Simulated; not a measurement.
# Lu2Se3: a trial structure relaxed

Aim: relax a trial structure of Lu2Se3 and see where it ends.

Method: DFT PBE, scalar-relativistic, plane waves, PAW.

## (1) The system as given

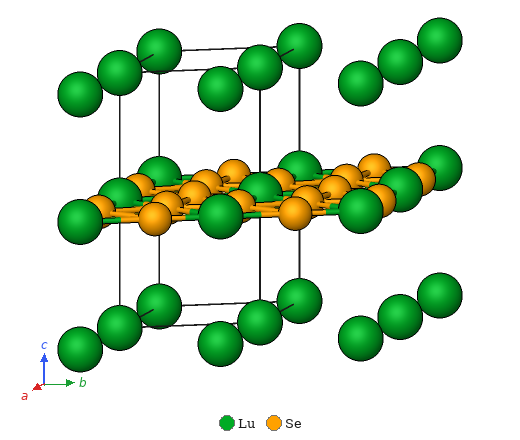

The starting structure, seen slightly off an axis (lutetium green, selenium orange). 2×2×1 cells are drawn. Atoms on the faces are drawn again on the opposite ones.

Structure file:

```xyz
5
Lattice="4.4506 0.0000 0.0000 -2.2253 3.8544 0.0000 0.0000 0.0000 7.9413" Properties=species:S:1:pos:R:3 pbc="T T T"
Lu    0.0000    0.0000    3.9707
Lu    0.0000    0.0000    0.0000
Se    2.3704    0.0000    3.9707
Se   -1.1852    2.0528    3.9707
Se    1.0401    1.8016    3.9707
```

A structure generator made this guess: random cell by space group and Wyckoff sites (P-62m, No. 189). Its size is a rough estimate.

## (2) A first look at the guess

File input.yaml:

```yaml
crystal:
  lattice:
    - [4.45063249, 0.0, 0.0]
    - [-2.22531625, 3.8543608, 0.0]
    - [0.0, 0.0, 7.94130405]
  atoms:
    - { symbol: Lu, position: [0.0, 0.0, 0.5] }
    - { symbol: Lu, position: [0.0, 0.0, 0.0] }
    - { symbol: Se, position: [0.53259329, 0.0, 0.5] }
    - { symbol: Se, position: [0.0, 0.53259329, 0.5] }
    - { symbol: Se, position: [0.46740671, 0.46740671, 0.5] }
basis:
  ecutwfc: 420
kpoints:
  mp_grid: { grid: [6, 6, 2] }
hamiltonian:
  xc: pbe
scf:
  occupations: { method: gaussian, width: 0.1 }
  lower_state_search: "off"
output:
  forces: true
  stress: true
  eigenvalues: true
```

Launch:

```sh
> dft run input.yaml --threads 1 --pin off --max-ram 2560MiB --backend cpu --events-out ev --progress --plain --runs-dir out
```

The program printed (excerpt; [...] marks lines left out):

```text
Warning: RAYON_NUM_THREADS=1 ignored (pool sized by the plan → 1); use --threads N
[...]
Pseudopotentials: kind: paw
Pseudopotential: Lu, paw, valence charge 25, recommended cutoff 420 eV (normal), Lu.paw
Pseudopotential: Se, paw, valence charge 16, recommended cutoff 420 eV (normal), Se.paw
Functional definition: PBE
[...]
Crystal: 5 atoms, lattice volume = 136.228 Å³
Basis set: ecut = 420 eV, 2673 PW (Γ), exchange–correlation on 60×60×108 points (8 copies of the dense FFT grid, shifted against one another)
Bands: 59, of which v1, the nominal top of the filled ones, is band 49 counted from 1 (48 counted from 0)
Symmetry: 12 space group operations
Space group: P-62m (ITA 189), of the structure as read, at distance tolerance 5.1e-5 Å
k-points: 14 of 72 (time reversal used)
[...]
SCF iter   1: F=—  HF=-45853.660699 eV  |F-HF|=—  |Δ(HF+E_count)|=         —  Δρ=1.09e-2  dr2=3.41e-1  ethr=1.77e-3  ⟨swp⟩=7.7  Hψ=4165  notcnv=0
[...]
SCF iter  10: F=-45853.596093 eV  HF=-45853.596093 eV  |F-HF|=5.72e-8  |Δ(HF+E_count)|=   1.93e-7  Δρ=5.70e-6  dr2=7.03e-8  ethr=1.02e-10  ⟨swp⟩=12.1  Hψ=5552  notcnv=0
[...]
SCF converged after 10 iterations
Free energy (F): -45853.596093 eV
[...]
E sigma→0 (E₀):  -45853.582704 eV
Entropy (-TS):   -0.026778 eV (-5.356 meV/atom)
Fermi energy:    11.124613 eV
[...]
--- Forces (eV/Å), atoms counted from 1 ---
  atom   1  Lu    -0.00000000     0.00000000     0.00000000
  atom   2  Lu    -0.00000000    -0.00000000     0.00000000
  atom   3  Se    -6.29448999    -0.00000000     0.00000000
  atom   4  Se     3.14724500    -5.45118823     0.00000000
  atom   5  Se     3.14724499     5.45118824     0.00000000
[...]
--- Stress (GPa, compression-positive) ---
      102.118666       0.000000       0.000000
        0.000000     102.118666       0.000000
        0.000000       0.000000      -4.398233
  P = ⅓ Tr σ = 66.6130 GPa (666.130 kbar)
--- Band table (eV; the first three rows and the last of 14) ---
[...]
```

Wall time 13 s (1 thread of Arm Neoverse V2, shared host); peak memory 0.39 GiB.

The probe gives pressure 66.6 GPa, largest force 6.29 eV/Å, gap on this mesh none (metal). A guess like this is first relaxed loosely on the coarse mesh.

## (3) Rough relaxation on the coarse mesh

input.yaml, as its differences from that of step 2:

```diff
@@ -24 +24,6 @@
   eigenvalues: true
+relax:
+  adjacent_minimum: "off"
+  f_tol: 0.04
+  max_steps: 70
+  cell: { stress_tol: 0.4 }
```

Launch:

```sh
> dft run input.yaml --threads 1 --pin off --max-ram 2560MiB --backend cpu --events-out ev --progress --plain --runs-dir out
```

The program printed:

```text
Warning: RAYON_NUM_THREADS=1 ignored (pool sized by the plan → 1); use --threads N
Engine: dft, aarch64-unknown-linux-gnu
Pseudopotentials: kind: paw
Pseudopotential: Lu, paw, valence charge 25, recommended cutoff 420 eV (normal), Lu.paw
Pseudopotential: Se, paw, valence charge 16, recommended cutoff 420 eV (normal), Se.paw
Functional definition: PBE
  parameter kappa = 0.804
  parameter beta = 0.06672455060314922
  exchange = pbe_x(kappa = kappa, mu = beta*pi^2/3)
  correlation = pbe_c(beta = beta)
Crystal: 5 atoms, lattice volume = 136.228 Å³
Basis set: ecut = 420 eV, 2673 PW (Γ), exchange–correlation on 60×60×108 points (8 copies of the dense FFT grid, shifted against one another)
Bands: 59, of which v1, the nominal top of the filled ones, is band 49 counted from 1 (48 counted from 0)
Symmetry: 12 space group operations
Space group: P-62m (ITA 189), of the structure as read, at distance tolerance 5.1e-5 Å
k-points: 14 of 72 (time reversal used)
Non-local potential: Lu, projectors of the file, l = 0: 3, l = 1: 2, l = 2: 2, l = 3: 3
Non-local potential: Se, projectors of the file, l = 0: 2, l = 1: 2, l = 2: 3, l = 3: 1
PAW form: soft (Blöchl's): semilocal exchange-correlation on the pseudo side does not see the compensation charge
PAW one-centre angular grid: Lu, 590 points (default); XC on 64 Gauss nodes
PAW one-centre angular grid: Se, 590 points (default); XC on 64 Gauss nodes
Initial density: superposition of atomic densities (neutral atoms: chi_scale 0, normalization atom), corrected by the library's trained network
Initial wavefunctions: pseudopotential atomic-orbital guess
Functional: x = pbe(κ = 0.804, μ = 0.2195149727645171), c = pbe(β = 0.06672455060314922)
SCF iter   1: F=—  HF=-45853.660699 eV  |F-HF|=—  |Δ(HF+E_count)|=         —  Δρ=1.09e-2  dr2=3.41e-1  ethr=1.77e-3  ⟨swp⟩=7.7  Hψ=4165  notcnv=0
preconditioner: auto → LDOS  [metal: Δε(μ)=0.012 eV  Ē_g=8.913 eV  σ=0.100 eV  W_gap=0.07  n_scr=36 (ndim 8)  ℏωp=22.9 eV  f_vac=0.215  D(μ)=5.68/eV (n_scr^D=36)  β→1.0]
SCF iter   2: F=—  HF=-45853.647014 eV  |F-HF|=—  |Δ(HF+E_count)|=   1.37e-2  Δρ=8.44e-3  dr2=2.08e-1  ethr=3.48e-4  ⟨swp⟩=2.9  Hψ=1800  notcnv=0  defer=39
SCF iter   3: F=—  HF=-45853.639451 eV  |F-HF|=—  |Δ(HF+E_count)|=   7.56e-3  Δρ=8.08e-3  dr2=7.12e-2  ethr=2.12e-4  ⟨swp⟩=3.2  Hψ=1850  notcnv=0  defer=39
SCF iter   4: F=—  HF=-45853.597449 eV  |F-HF|=—  |Δ(HF+E_count)|=   4.20e-2  Δρ=1.95e-3  dr2=2.08e-2  ethr=7.27e-5  ⟨swp⟩=3.0  Hψ=2209  notcnv=0  defer=42
SCF iter   5: F=—  HF=-45853.596730 eV  |F-HF|=—  |Δ(HF+E_count)|=   7.19e-4  Δρ=8.82e-4  dr2=2.53e-3  ethr=2.13e-5  ⟨swp⟩=2.0  Hψ=1130  notcnv=0  defer=42
SCF iter   6: F=—  HF=-45853.596048 eV  |F-HF|=—  |Δ(HF+E_count)|=   6.82e-4  Δρ=3.37e-4  dr2=1.37e-4  ethr=2.58e-6  ⟨swp⟩=2.9  Hψ=1542  notcnv=0  defer=42
SCF iter   7: F=—  HF=-45853.596073 eV  |F-HF|=—  |Δ(HF+E_count)|=   2.58e-5  Δρ=1.85e-4  dr2=5.44e-5  ethr=1.40e-7  ⟨swp⟩=2.3  Hψ=1640  notcnv=0  defer=42
SCF iter   8: F=—  HF=-45853.596090 eV  |F-HF|=—  |Δ(HF+E_count)|=   1.69e-5  Δρ=5.01e-5  dr2=5.52e-6  ethr=5.55e-8  ⟨swp⟩=2.0  Hψ=1126  notcnv=0  defer=42
SCF iter   9: F=—  HF=-45853.596093 eV  |F-HF|=—  |Δ(HF+E_count)|=   3.06e-6  Δρ=1.61e-5  dr2=6.29e-7  ethr=5.63e-9  ⟨swp⟩=2.0  Hψ=1347  notcnv=0  defer=42
SCF iter  10: F=-45853.596093 eV  HF=-45853.596093 eV  |F-HF|=5.82e-8  |Δ(HF+E_count)|=   1.93e-7  Δρ=5.72e-6  dr2=7.13e-8  ethr=1.02e-10  ⟨swp⟩=12.4  Hψ=5985  notcnv=0
SCF 1 converged in 10 iterations: F = -45853.596093 eV  dr2 = 7.13e-8
relax step   1: F+E_penalty+E_count = -45853.59609342 eV  Δ(F+E_penalty+E_count) = +0.000e0 eV  max|allowed force component| = 6.294e0 eV/Å  Δτ_max = 0.0000 Å  P = +66.613 GPa  Ω = 136.228 Å³  (10 SCF iters, dr2 threshold 1.00e-7 eV, accepted)
[... from here on, the SCF cycles and remarks between the steps are left out ...]
relax step   2: F+E_penalty+E_count = -45861.36326327 eV  Δ(F+E_penalty+E_count) = -7.767e0 eV  max|allowed force component| = 2.385e0 eV/Å  Δτ_max = 0.0692 Å  P = +40.989 GPa  Ω = 149.363 Å³  energy of the carried Pulay correction = -7.265e-3 eV  (11 SCF iters, dr2 threshold 5.00e-7 eV, accepted)
relax step   3: F+E_penalty+E_count = -45865.95955403 eV  Δ(F+E_penalty+E_count) = -4.596e0 eV  max|allowed force component| = 1.072e0 eV/Å  Δτ_max = 0.0300 Å  P = +24.422 GPa  Ω = 162.742 Å³  energy of the carried Pulay correction = -1.401e-2 eV  (11 SCF iters, dr2 threshold 5.00e-7 eV, accepted)
relax step   4: F+E_penalty+E_count = -45868.72305406 eV  Δ(F+E_penalty+E_count) = -2.764e0 eV  max|allowed force component| = 4.122e-1 eV/Å  Δτ_max = 0.0209 Å  P = +13.276 GPa  Ω = 175.934 Å³  energy of the carried Pulay correction = -2.011e-2 eV  (11 SCF iters, dr2 threshold 5.00e-7 eV, accepted)
relax step   5: F+E_penalty+E_count = -45870.37651324 eV  Δ(F+E_penalty+E_count) = -1.653e0 eV  max|allowed force component| = 1.925e-1 eV/Å  Δτ_max = 0.0060 Å  P = +6.364 GPa  Ω = 184.404 Å³  energy of the carried Pulay correction = -2.376e-2 eV  (11 SCF iters, dr2 threshold 5.00e-7 eV, accepted)
relax step   6: F+E_penalty+E_count = -45871.14915800 eV  Δ(F+E_penalty+E_count) = -7.726e-1 eV  max|allowed force component| = 5.421e-2 eV/Å  Δτ_max = 0.0066 Å  P = +0.961 GPa  Ω = 191.692 Å³  energy of the carried Pulay correction = -2.676e-2 eV  (10 SCF iters, dr2 threshold 5.00e-7 eV, accepted)
relax step   7: F+E_penalty+E_count = -45871.28156677 eV  Δ(F+E_penalty+E_count) = -1.324e-1 eV  max|allowed force component| = 2.286e-2 eV/Å  Δτ_max = 0.0017 Å  P = -1.156 GPa  Ω = 191.746 Å³  energy of the carried Pulay correction = -2.678e-2 eV  (8 SCF iters, dr2 threshold 5.00e-7 eV, accepted)
relax step   8: F+E_penalty+E_count = -45871.33252398 eV  Δ(F+E_penalty+E_count) = -5.096e-2 eV  max|allowed force component| = 1.527e-2 eV/Å  Δτ_max = 0.0025 Å  P = -0.947 GPa  Ω = 185.832 Å³  energy of the carried Pulay correction = -2.436e-2 eV  (9 SCF iters, dr2 threshold 5.00e-7 eV, accepted)
relax step   9: F+E_penalty+E_count = -45871.34824430 eV  Δ(F+E_penalty+E_count) = -1.572e-2 eV  max|allowed force component| = 2.483e-3 eV/Å  Δτ_max = 0.0071 Å  P = +0.029 GPa  Ω = 181.022 Å³  energy of the carried Pulay correction = -2.232e-2 eV  (8 SCF iters, dr2 threshold 5.00e-7 eV, accepted)
relax step  10: F+E_penalty+E_count = -45871.63177560 eV  Δ(F+E_penalty+E_count) = -2.835e-1 eV  max|allowed force component| = 2.852e-3 eV/Å  Δτ_max = 0.0000 Å  P = +2.199 GPa  Ω = 181.022 Å³  stress off target by 3.26e0 GPa  SCF on the basis re-selected at this cell (its energy is not comparable with the rows above)  (9 SCF iters)
relax step  11: F+E_penalty+E_count = -45871.70644669 eV  Δ(F+E_penalty+E_count) = -7.467e-2 eV  max|allowed force component| = 7.713e-3 eV/Å  Δτ_max = 0.0052 Å  P = +0.787 GPa  Ω = 185.214 Å³  energy of the carried Pulay correction = -6.013e-4 eV  (9 SCF iters, dr2 threshold 5.00e-7 eV, accepted)
relax step  12: F+E_penalty+E_count = -45871.71650431 eV  Δ(F+E_penalty+E_count) = -1.006e-2 eV  max|allowed force component| = 4.117e-4 eV/Å  Δτ_max = 0.0056 Å  P = +0.042 GPa  Ω = 189.120 Å³  energy of the carried Pulay correction = -1.152e-3 eV  (9 SCF iters, dr2 threshold 5.00e-7 eV, accepted)
relax step  13: F+E_penalty+E_count = -45871.71765151 eV  Δ(F+E_penalty+E_count) = -1.147e-3 eV  max|allowed force component| = 3.839e-4 eV/Å  Δτ_max = 0.0000 Å  P = +0.041 GPa  Ω = 189.120 Å³  stress off target by 7.75e-2 GPa  SCF on the basis re-selected at this cell (its energy is not comparable with the rows above)  (9 SCF iters)
basis re-selected at this cell: Δ(F+E_penalty+E_count) = -1.147e-3 eV, ΔP = -0.001 GPa vs the last step (what re-selecting the basis moved, of the pressure what is left beyond the Pulay correction that the steps carried, after the strain that the cell walked since its last selection, with what the two solves' SCF thresholds leave and, on support functions, any second-order correction that the steps lacked; it is no measure of the basis error at this ecutwfc). This SCF's stress stands 7.75e-2 GPa from its target on what of the cell is left free (relax.cell.stress_tol is 4.00e-1 GPa) and its largest allowed force component is 3.84e-4 eV/Å (relax.f_tol is 4.00e-2 eV/Å): within both
SCF converged after 9 iterations
Free energy (F): -45871.717652 eV
Harris-Foulkes:  -45871.717652 eV  (|F-HF|=1.75e-10)
Internal energy: -45871.700290 eV  (E = F + TS)
E sigma→0 (E₀):  -45871.708971 eV
Entropy (-TS):   -0.017361 eV (-3.472 meV/atom)
Fermi energy:    6.826117 eV
--- Per-component energies (eV) ---
  E_band       = -1640.860787
  E_kinetic    = 1178.000450
  E_local      = -27026.591969  (includes V_loc(G=0)·N_el)
  E_nonlocal   = -628.251009
  E_hartree    = 12139.366247
  E_xc         = -743.044772
  E_vxc        = -803.080241  (∫ρ·V_xc dr)
  E_paw        = -20483.529154  (= ΣΔE_a)
  E_vpaw       = 1360.327438  (= ΣTr[D̂ρ^β])
  E_aug_tail   = -0.001735  (compensation charges beyond the density's cutoff)
  E_ewald      = -10307.648349
  E_smearing   = -0.017361  (= −TS)
  E_closure    = -0.000000  (closes the sum)
  Σ components = -45871.717652   (vs F -45871.717652, Δ=0.00e0)
--- Forces (eV/Å), atoms counted from 1 ---
  atom   1  Lu    -0.00000000    -0.00000000     0.00000000
  atom   2  Lu    -0.00000000    -0.00000000     0.00000000
  atom   3  Se    -0.00038392    -0.00000000     0.00000000
  atom   4  Se     0.00019196    -0.00033249     0.00000000
  atom   5  Se     0.00019196     0.00033249     0.00000000
  max |Σ_I F_I| component: 6.78e-19 eV/Å
--- Stress (GPa, compression-positive) ---
        0.022413      -0.000000       0.000000
       -0.000000       0.022413       0.000000
        0.000000       0.000000       0.077514
  P = ⅓ Tr σ = 0.0408 GPa (0.408 kbar)
--- Band table (eV; the first three rows and the last of 14) ---
  k-point 0: bands = ["-51.9406", "-49.7150", "-41.1294", "-41.1156", "-41.1156", "-41.0943", "-41.0943", "-41.0768", "-41.0495", "-41.0437", "-41.0437", "-40.9314", "-40.9285", "-40.9285", "-40.9271", "-40.9271", "-40.9261", "-22.6146", "-22.6146", "-22.3524", "-20.4520", "-20.3957", "-20.3957", "-7.7829", "-5.0295", "-5.0295", "-0.6711", "-0.6704", "-0.6103", "-0.6103", "-0.5626", "-0.5626", "-0.5444", "0.6591", "1.4526", "1.4526", "1.4803", "1.5246", "1.5246", "1.5405", "1.6531", "2.4313", "2.4313", "3.0179", "3.8861", "5.8281", "5.8281", "6.4239", "6.7767", "6.7767", "7.7396", "7.7396", "7.8124", "8.9865", "9.5453", "9.5453", "9.8491", "9.8491", "10.2069"]
[... 3 lines left out ...]
--- Relaxed structure (11 steps of the walk, 11 accepted, 2 SCFs on fresh bases) ---
  F+E_penalty+E_count = -45871.71765151 eV   max|allowed force component| = 3.839e-4 eV/Å   (the final SCF, on the basis selected at the relaxed cell)
  cell:  # Å, volume = 189.1196 Å³
    - [5.7727971806915255, 3.744328313182914e-9, 0.0]
    - [-2.8863985935884466, 4.999389007501883, 0.0]
    - [0.0, 0.0, 6.552895326669134]
  atoms:
    - { symbol: Lu, position: [1.8872194235370215e-19, 5.625846821215152e-19, 0.5000000000000001] }
    - { symbol: Lu, position: [1.8872194235368436e-19, 5.62584682121531e-19, 0.0] }
    - { symbol: Se, position: [0.5001457386147348, -3.9398317892807486e-19, 0.5000000000000001] }
    - { symbol: Se, position: [0.0, 0.5001457386147347, 0.5000000000000001] }
    - { symbol: Se, position: [0.49985426138526556, 0.4998542613852655, 0.5000000000000001] }
```

Run time: 3.6 min. Hardware: 1 thread of Arm Neoverse V2, shared host; peak memory 0.48 GiB.

Step by step:

```csv
step,E - E(step 1) (eV/cell),largest force component (eV/Å),pressure (GPa),volume (Å³)
1,0.0000,6.2945,66.61,136.23
2,-7.7672,2.3849,40.99,149.36
3,-12.3635,1.0716,24.42,162.74
4,-15.1270,0.4122,13.28,175.93
5,-16.7804,0.1925,6.36,184.40
6,-17.5531,0.0542,0.96,191.69
7,-17.6855,0.0229,-1.16,191.75
8,-17.7364,0.0153,-0.95,185.83
9,-17.7522,0.0025,0.03,181.02
10,-18.0357,0.0029,2.20,181.02
11,-18.1104,0.0077,0.79,185.21
12,-18.1204,0.0004,0.04,189.12
13,-18.1216,0.0004,0.04,189.12
```

Step 1 is the start. Steps 10, 13 each repeat the geometry before them on a plane-wave basis chosen anew, so the energy can jump there without any move.

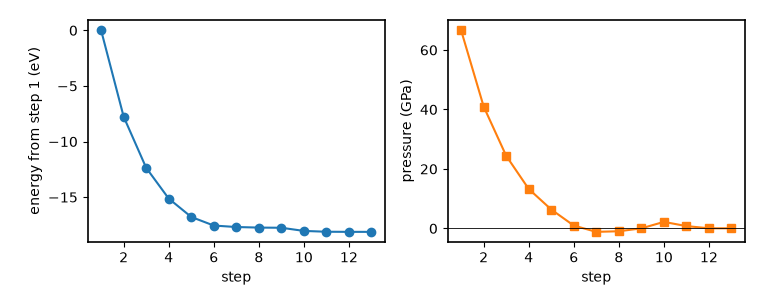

Energy and pressure along the relaxation.

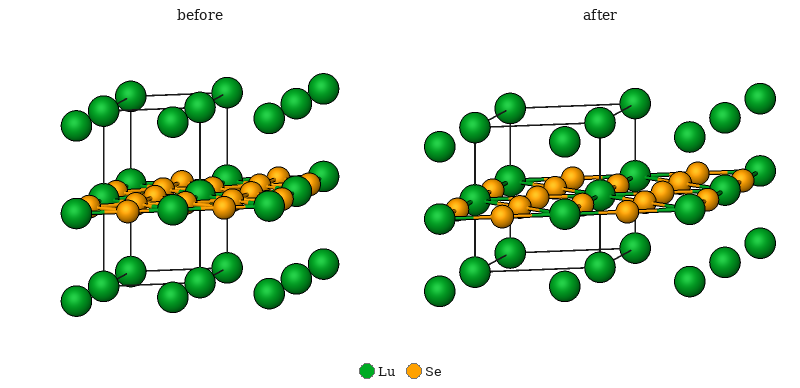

The structure before (left) and after (right) the relaxation, drawn at the same scale.

|  | before | after | change |
| --- | --- | --- | --- |
| a (Å) | 4.451 | 5.773 | +29.7 % |
| b (Å) | 4.451 | 5.773 | +29.7 % |
| c (Å) | 7.941 | 6.553 | -17.5 % |
| volume (Å³/atom) | 27.25 | 37.82 | +38.8 % |
| shortest distance (Å) | 2.080 | 2.886 | +38.7 % |
| space group (0.01 Å) | P-62m | P6/mmm | changed |

The run keeps the 12 symmetry operations of the start, so it could not have lowered the symmetry.

## (4) Another rough relaxation

The end of the coarse run is made exact in the group found at a tolerance of 0.06 Å and reduced to its primitive cell.

File input.yaml:

```yaml
crystal:
  lattice:
    - [5.7727971807, 0.0, 0.0]
    - [-2.8863985903, 4.9993890094, 0.0]
    - [0.0, 0.0, 6.5528953267]
  atoms:
    - { symbol: Lu, position: [0.0, 0.0, 0.5] }
    - { symbol: Lu, position: [0.0, 0.0, 0.0] }
    - { symbol: Se, position: [0.5, 0.0, 0.5] }
    - { symbol: Se, position: [0.0, 0.5, 0.5] }
    - { symbol: Se, position: [0.5, 0.5, 0.5] }
basis:
  ecutwfc: 420
kpoints:
  mp_grid: { grid: [3, 3, 4] }
hamiltonian:
  xc: pbe
scf:
  occupations: { method: gaussian, width: 0.1 }
  lower_state_search: "off"
output:
  forces: true
  stress: true
  eigenvalues: true
relax:
  adjacent_minimum: "off"
  f_tol: 0.04
  max_steps: 70
  cell: { stress_tol: 0.4 }
```

Launch:

```sh
> dft run input.yaml --threads 1 --pin off --max-ram 2560MiB --backend cpu --events-out ev --progress --plain --runs-dir out
```

The program printed (excerpt; [...] marks lines left out):

```text
Warning: RAYON_NUM_THREADS=1 ignored (pool sized by the plan → 1); use --threads N
[...]
Pseudopotentials: kind: paw
Pseudopotential: Lu, paw, valence charge 25, recommended cutoff 420 eV (normal), Lu.paw
Pseudopotential: Se, paw, valence charge 16, recommended cutoff 420 eV (normal), Se.paw
Functional definition: PBE
[...]
Crystal: 5 atoms, lattice volume = 189.120 Å³
Basis set: ecut = 420 eV, 3693 PW (Γ), exchange–correlation on 80×80×90 points (8 copies of the dense FFT grid, shifted against one another)
Bands: 59, of which v1, the nominal top of the filled ones, is band 49 counted from 1 (48 counted from 0)
Symmetry: 24 space group operations
Space group: P6/mmm (ITA 191), of the structure as read, at distance tolerance 5.7e-5 Å
k-points: 9 of 36
[...]
SCF iter   1: F=—  HF=-45871.717922 eV  |F-HF|=—  |Δ(HF+E_count)|=         —  Δρ=8.48e-3  dr2=5.80e-1  ethr=1.77e-3  ⟨swp⟩=6.3  Hψ=2125  notcnv=0
[...]
       -0.000000      -0.084630       0.000000
       -0.000000       0.000000       0.075147
  P = ⅓ Tr σ = -0.0314 GPa (-0.314 kbar)
--- Band table (eV; the first three rows and the last of 9) ---
[...]
--- Relaxed structure (3 steps of the walk, 3 accepted, 1 SCFs on fresh bases) ---
  F+E_penalty+E_count = -45871.65360447 eV   max|allowed force component| = 2.566e-29 eV/Å   (the final SCF, on the basis selected at the relaxed cell)
  cell:  # Å, volume = 185.2392 Å³
    - [5.812117545121385, -2.9064179284912613e-11, 1.4376028301886454e-29]
    - [-2.9060587725355225, 5.0334414438709, -2.4898279096448705e-18]
    - [-5.863140411935909e-34, -3.2635151300899618e-18, 6.331890678505833]
  atoms:
    - { symbol: Lu, position: [-2.407412430484045e-35, 9.62964972193618e-35, 0.5] }
    - { symbol: Lu, position: [3.3317497586998166e-35, -6.292140039322863e-35, 0.0] }
    - { symbol: Se, position: [0.49999999999999994, 2.972472090964996e-28, 0.5] }
    - { symbol: Se, position: [2.7917667256430907e-17, 0.49999999999999994, 0.5] }
    - { symbol: Se, position: [0.5, 0.4999999999999999, 0.5] }
```

Run time: 26 s. Hardware: 1 thread of Arm Neoverse V2, shared host; peak memory 0.47 GiB.

Step by step:

| step | E - E(step 1) (eV/cell) | largest force component (eV/Å) | pressure (GPa) | volume (Å³) |
| --- | --- | --- | --- | --- |
| 1 | 0.0000 | 0.0000 | 0.09 | 189.12 |
| 2 | -0.0167 | 0.0000 | -0.47 | 190.09 |
| 3 | -0.0275 | 0.0000 | -0.03 | 185.24 |
| 4 | -0.0271 | 0.0000 | -0.03 | 185.24 |

Step 1 is the start. Step 4 repeats the geometry before it on a plane-wave basis chosen anew for that cell, so its energy need not be comparable with the rows above.

|  | before | after | change |
| --- | --- | --- | --- |
| a (Å) | 5.773 | 5.812 | +0.7 % |
| b (Å) | 5.773 | 5.812 | +0.7 % |
| c (Å) | 6.553 | 6.332 | -3.4 % |
| volume (Å³/atom) | 37.82 | 37.05 | -2.1 % |
| shortest distance (Å) | 2.886 | 2.906 | +0.7 % |
| space group (0.01 Å) | P6/mmm | P6/mmm | same |

Forces and stress were held to the start's 24 operations: a distortion of lower symmetry was not tested.

[end of part 1 of 2]
